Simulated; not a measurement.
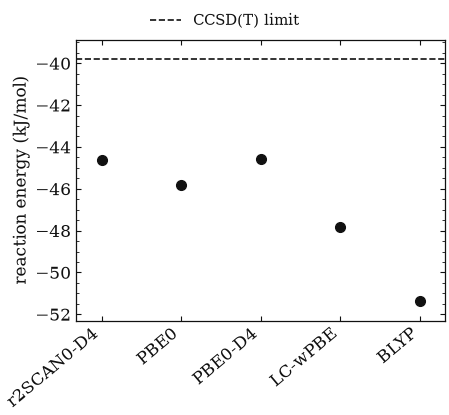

Electronic reaction energy of ZrHOF₃ ([OH][Zr]([F])([F])[F]) + HF (F) → ZrF₄ ([F][Zr]([F])([F])[F]) + H₂O (O) (SMILES in brackets) at several levels (functionals in def2-TZVPP unless a basis is named), isolated molecules at PBE0-D4 triple-zeta geometries, minima by their frequencies, no zero-point or thermal terms. The line is frozen-core CCSD(T) at the basis limit (MP2 extrapolated from triple and quadruple zeta, plus CCSD(T) less MP2 in a smaller set). No dispersion term is added to PBE0, LC-wPBE and BLYP. Core potentials past Kr.

What do zero-point energy and temperature add?

Answer. Zero-point change 4.7 kJ/mol; at 298.15 K and 1 bar the CCSD(T) limit plus thermal terms gives an enthalpy of reaction of −36.5 and a free energy of −33.0 kJ/mol (harmonic PBE0-D4 modes, ideal gas).

Which level comes closest to the line (CCSD(T) limit), and which misses most?

Answer. Closest PBE0-D4 (−44.6 kJ/mol) and r2SCAN0-D4 (−44.6 kJ/mol), against −39.8 kJ/mol; farthest BLYP (−51.4 kJ/mol).

Known limits of this run: outer-core shells are correlated without core-valence functions, which makes the correlated values less sure.
